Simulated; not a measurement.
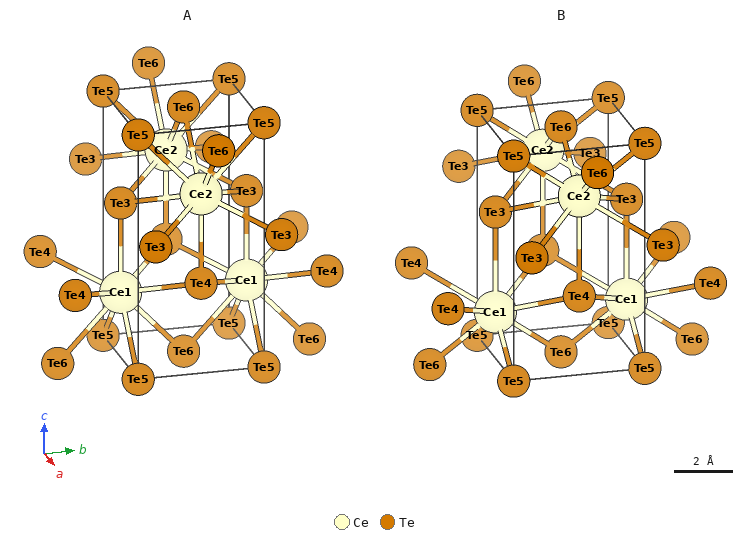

Two geometries of solid CeTe2 (built on the UAs2 type) (coarse preliminary run), drawn at one scale. One is the start of a relaxation, the other its converged end. Style: ball-and-stick. Shown: the cell of the calculation, from a free direction.

Computed with an electronic-structure code, DFT PBE+U, scalar-relativistic, plane waves, PAW. Settings: plane-wave cutoff 420 eV; k-point mesh 4 × 4 × 4; occupations gaussian; smearing width 0.05 eV; U Ce 5.0 eV; no spin polarisation; cell and atoms relaxed; force threshold 0.03 eV/Å; at most 60 steps.

Which one is relaxed?

Structure A is the relaxed one. After 5 accepted moves (6 points after the start) the energy has fallen by 407 meV per atom. Largest force component: 4.2 eV/Å at the start, 0.018 eV/Å at the end. Pressure: 6.34 GPa at the start and 0.11 GPa at the end. At 1 point the geometry stayed and the basis and grid were re-selected for the new cell (energy shift of less than 0.05 meV per atom at most each time). The largest moves relative to the cell, 0.55 Å, are those of Ce1 and Ce2. Ce1 goes along +c. Largest moves by element: Ce 0.55 Å, Te 0.16 Å. The drawn cell changes at constant volume: a = b 4.744 → 4.552 Å (−4.0 %), c 8.363 → 9.080 Å (+8.6 %). Some distances before and after: Ce1–Te3 3.712 → 3.320 Å, Ce1–Te5 2.931 → 3.320 Å, Ce1–Te4 3.565 → 3.349 Å. Bond angles that change, for instance: Ce1–Te5–Ce1 108.1° → 86.6°, Ce1–Te5–Ce2 110.2° → 122.0°, Ce2–Te3–Ce2 140.4° → 147.9°. The space group stays P4/nmm (No. 129). Cost: 89 s on 4 threads of AMD EPYC 7571, with other jobs on the host, peak memory 0.86 GiB.
